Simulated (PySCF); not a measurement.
# Run report: C₆H₉F₃O, geometry relaxation

System: C₆H₉F₃O.
Method: PBE0-D3(BJ)/def2-SVP geometry optimisation from a GFN2-xTB Hessian, gas phase (PySCF 2.14.0).

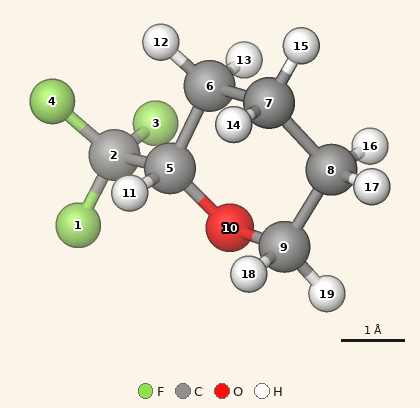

Figure 1. The starting structure (ball-and-stick view, seen at a tilt; atoms are numbered from 1 in the order of the input).

Input
```
{"job": {"kind": "geom", "xc": "PBE0", "basis": "def2-SVP", "d3": "d3bj", "grid": 1, "maxiter": 40}, "charge": 0, "multiplicity": 1}
F      2.680440    -1.914447     0.053946
C      2.251674    -0.700688     0.409461
F      2.244072    -0.659744     1.743953
F      3.196528     0.169216     0.006342
C      0.895083    -0.354965    -0.202448
C      0.450996     1.047234     0.226734
C     -0.947256     1.314370    -0.327113
C     -1.882243     0.191404     0.117926
C     -1.296594    -1.154000    -0.306051
O      0.000936    -1.350885     0.223423
H      1.019139    -0.394413    -1.300251
H      1.167048     1.784743    -0.136901
H      0.428383     1.085148     1.317817
H     -0.908430     1.349601    -1.418657
H     -1.310885     2.278131     0.030264
H     -1.981067     0.208489     1.204404
H     -2.871139     0.312084    -0.324137
H     -1.257819    -1.216515    -1.404163
H     -1.888671    -1.985513     0.077991
```

The first line tells a small driver script what to run in PySCF; the rest is the geometry in Å.

Run as:
```bash
OMP_NUM_THREADS=1 python <driver script> task.json out
```

What the program printed
```
step      E/eV     max force
  0    -16537.64960   0.8087
  1    -16537.69602   0.3566
  2    -16537.69846   0.0631
  3    -16537.69867   0.0234
```

Trajectory as extended XYZ (Å, eV, eV/Å), 4 frames, from step=0 to step=3
```
19
Properties=species:S:1:pos:R:3:forces:R:3 step=0 energy=-16537.64960
F     2.6804   -1.9144    0.0539   -0.3130   0.1130  -0.0420
C     2.2517   -0.7007    0.4095    0.6320  -0.1930   0.0150
F     2.2441   -0.6597    1.7440   -0.2720   0.0190  -0.1110
F     3.1965    0.1692    0.0063   -0.3890   0.0270  -0.0970
C     0.8951   -0.3550   -0.2024    0.2360  -0.0220   0.7220
C     0.4510    1.0472    0.2267   -0.3520  -0.4230  -0.5910
C    -0.9473    1.3144   -0.3271    0.1270  -0.4170   0.5730
C    -1.8822    0.1914    0.1179    0.5920  -0.1730  -0.5230
C    -1.2966   -1.1540   -0.3061    0.2200   0.2640   0.5130
O     0.0009   -1.3509    0.2234    0.0460   0.4130  -0.2230
H     1.0191   -0.3944   -1.3003    0.0680   0.0230  -0.1260
H     1.1670    1.7847   -0.1369    0.2580   0.2190  -0.0490
H     0.4284    1.0851    1.3178    0.0810   0.0040   0.3110
H    -0.9084    1.3496   -1.4187   -0.0160   0.0840  -0.3800
H    -1.3109    2.2781    0.0303   -0.1260   0.3540   0.0160
H    -1.9811    0.2085    1.2044   -0.1110  -0.0180   0.3710
H    -2.8711    0.3121   -0.3241   -0.3990   0.0220  -0.0920
H    -1.2578   -1.2165   -1.4042   -0.0520  -0.0650  -0.2790
H    -1.8887   -1.9855    0.0780   -0.2300  -0.2300  -0.0100
19
Properties=species:S:1:pos:R:3:forces:R:3 step=1 energy=-16537.69602
F     2.6302   -1.9319    0.0252    0.1020   0.0640   0.0570
C     2.2626   -0.7126    0.4083   -0.3390   0.0550  -0.0960
F     2.2523   -0.6794    1.7404    0.1020  -0.0160  -0.0140
F     3.1831    0.1578   -0.0215    0.0880  -0.0550   0.0550
C     0.9064   -0.3428   -0.1738    0.0510  -0.0350  -0.1100
C     0.4566    1.0570    0.2206    0.0880   0.0150   0.1250
C    -0.9484    1.3156   -0.3074   -0.0230   0.0530  -0.1240
C    -1.8833    0.1814    0.0951   -0.0730   0.0060   0.1280
C    -1.2802   -1.1589   -0.2879   -0.0020  -0.0500  -0.0940
O     0.0090   -1.3230    0.2544   -0.0500   0.0270   0.0020
H     1.0323   -0.3902   -1.2797   -0.0100  -0.0060   0.0730
H     1.1757    1.8014   -0.1565   -0.0330  -0.0300   0.0080
H     0.4655    1.1161    1.3236   -0.0090   0.0020  -0.0660
H    -0.9154    1.3887   -1.4122   -0.0020  -0.0080   0.0760
H    -1.3234    2.2854    0.0575    0.0110  -0.0370  -0.0140
H    -2.0389    0.1984    1.1903    0.0130  -0.0050  -0.0970
H    -2.8751    0.2949   -0.3750    0.0550  -0.0120   0.0180
H    -1.2350   -1.2500   -1.3963    0.0070   0.0050   0.0720
H    -1.8839   -1.9987    0.0874    0.0240   0.0270   0.0000
19
Properties=species:S:1:pos:R:3:forces:R:3 step=2 energy=-16537.69846
F     2.6512   -1.9182    0.0209   -0.0130  -0.0320  -0.0120
C     2.2556   -0.7101    0.4087    0.0480   0.0090   0.0400
F     2.2423   -0.6928    1.7415   -0.0150   0.0080   0.0010
F     3.1787    0.1705    0.0015    0.0000   0.0110  -0.0080
C     0.9054   -0.3465   -0.1797   -0.0360   0.0100  -0.0180
C     0.4586    1.0541    0.2173    0.0130   0.0150   0.0160
C    -0.9472    1.3142   -0.3117    0.0000   0.0120  -0.0160
C    -1.8824    0.1832    0.1008   -0.0180   0.0010   0.0060
C    -1.2847   -1.1576   -0.2899   -0.0060  -0.0090  -0.0130
O     0.0050   -1.3242    0.2489    0.0140  -0.0060   0.0000
H     1.0332   -0.3950   -1.2829    0.0010  -0.0010   0.0090
H     1.1773    1.7971   -0.1603   -0.0100  -0.0110   0.0030
H     0.4665    1.1126    1.3185   -0.0020   0.0010  -0.0140
H    -0.9162    1.3805   -1.4148    0.0010  -0.0020   0.0080
H    -1.3191    2.2859    0.0489    0.0040  -0.0110  -0.0040
H    -2.0267    0.1992    1.1945   -0.0010   0.0000  -0.0050
H    -2.8766    0.2985   -0.3606    0.0110  -0.0040   0.0000
H    -1.2433   -1.2458   -1.3965    0.0030  -0.0010   0.0090
H    -1.8876   -1.9963    0.0872    0.0090   0.0080  -0.0010
19
Properties=species:S:1:pos:R:3:forces:R:3 step=3 energy=-16537.69867
F     2.6368   -1.9288    0.0365   -0.0020   0.0090  -0.0010
C     2.2564   -0.7100    0.4081    0.0200  -0.0100  -0.0070
F     2.2499   -0.6715    1.7402   -0.0060   0.0030   0.0130
F     3.1857    0.1551   -0.0180   -0.0110   0.0080   0.0020
C     0.9053   -0.3440   -0.1794    0.0050  -0.0030   0.0110
C     0.4576    1.0552    0.2211   -0.0090  -0.0050  -0.0120
C    -0.9481    1.3148   -0.3095    0.0010  -0.0060   0.0060
C    -1.8829    0.1816    0.0999    0.0070   0.0000  -0.0110
C    -1.2830   -1.1579   -0.2929    0.0020   0.0050   0.0140
O     0.0064   -1.3237    0.2471   -0.0040   0.0000   0.0010
H     1.0331   -0.3902   -1.2823    0.0010  -0.0010  -0.0060
H     1.1757    1.7989   -0.1547    0.0030   0.0050  -0.0020
H     0.4638    1.1114    1.3216    0.0010   0.0000   0.0070
H    -0.9158    1.3832   -1.4119    0.0000   0.0000  -0.0060
H    -1.3215    2.2847    0.0531   -0.0020   0.0020  -0.0020
H    -2.0287    0.1954    1.1931   -0.0030   0.0000   0.0040
H    -2.8758    0.2965   -0.3631   -0.0040   0.0000  -0.0040
H    -1.2400   -1.2440   -1.3990    0.0010  -0.0030  -0.0070
H    -1.8847   -1.9976    0.0828   -0.0020  -0.0030   0.0000
```

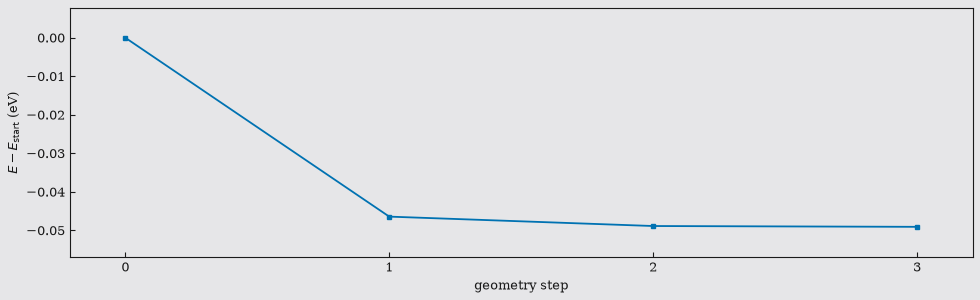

Figure 2. Progress of the relaxation, step by step (steps are counted from 0).

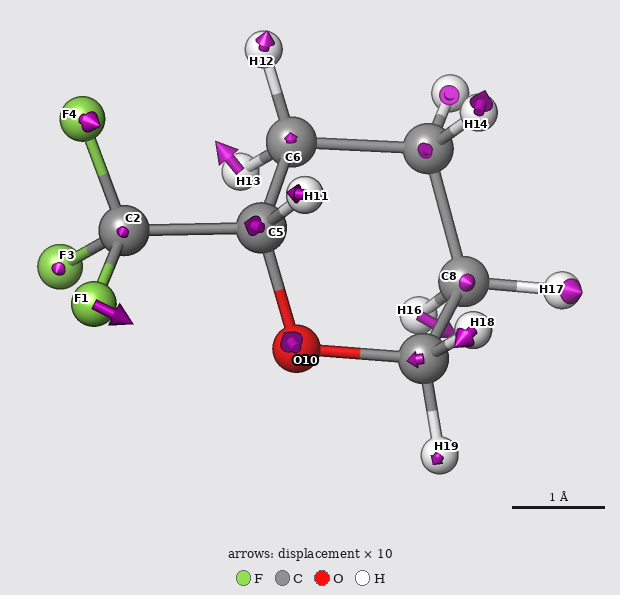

Figure 3. The starting structure with the displacements as pink arrows, magnified 10 times (ball-and-stick view, seen at a tilt). The two geometries are laid on each other by the best rigid fit. The atom that moves furthest after the best rigid fit is H16 (0.051 Å). Largest moves by element: H 0.051 Å, F 0.049 Å, O 0.036 Å, C 0.027 Å. Distances before and after: C2–C5 1.528 → 1.518 Å, C9–H18 1.101 → 1.110 Å, C6–H12 1.090 → 1.100 Å, C5–O10 1.405 → 1.396 Å. The energy falls by 0.049 eV in 3 geometry steps. The largest force component goes from 0.72 to 0.02 eV/Å. (Atoms are counted from 1 in the order of the input.)

Summary

```csv
quantity,value
outcome,converged
total energy,−607.749222 hartree
hardware,"1 CPU thread, shared host"
wall time,59 s
peak memory,0.79 GiB
```

Hardware: one thread of Arm Neoverse V2. The machine was shared with other jobs.
